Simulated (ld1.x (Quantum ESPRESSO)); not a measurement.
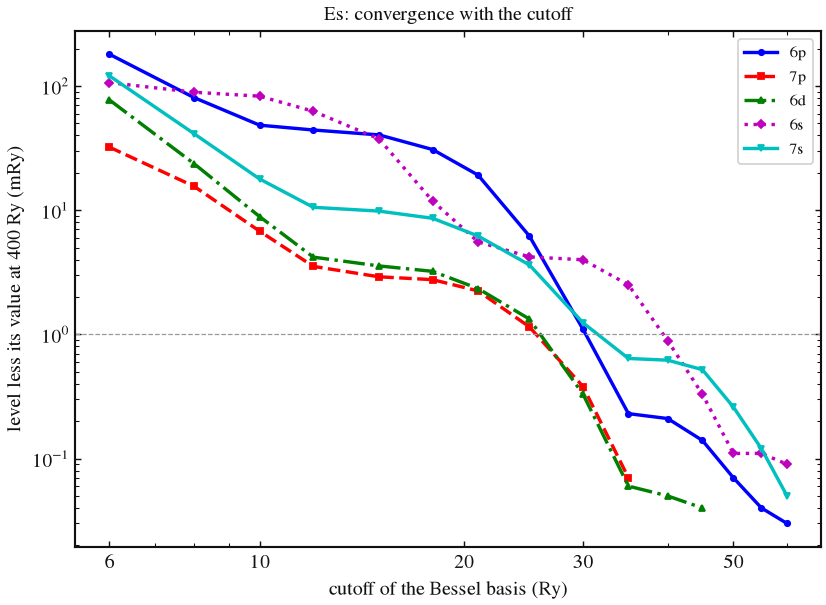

The pseudo-atom Hamiltonian at the reference potential is diagonalised in spherical Bessel functions (20 bohr box) up to the cutoff. Curves: distance of each valence level from its value at 400 Ry.

- Element: Es
- Generator: ld1.x (Quantum ESPRESSO) 7.5
- Type: norm-conserving RRKJ (Kleinman–Bylander form)
- Functional: PW91
- Relativity: scalar-relativistic
- Frozen core: [Xe] 4f14 5d10 5f10
- Valence charge: 11
- Reference configuration: 6s2 6p6 6d1 7s1 7p0 (charge +1)
- Partial waves: 6p (bound): rc 2.05 bohr; 6d (bound): rc 2.30 bohr; 6s (bound): rc 2.10 bohr
- Local potential: the s channel
- Core correction: a·sin(br)/r model core inside 2.05 bohr
- rho0: 0.02

### At which cutoff does each level come within 1 mRy for good?

6p: 35 Ry; 7p: 30 Ry; 6d: 30 Ry; 6s: 40 Ry; 7s: 35 Ry.

### What cutoffs are needed for 10 mRy and 1 mRy in the sum of levels?

35 Ry and 50 Ry, on the ladder of cutoffs that was run.

The potential isn't sound: the pseudo-atom misses its own reference levels by up to 2.55 eV.

The run behind this took 7 s on one thread (processor not recorded).
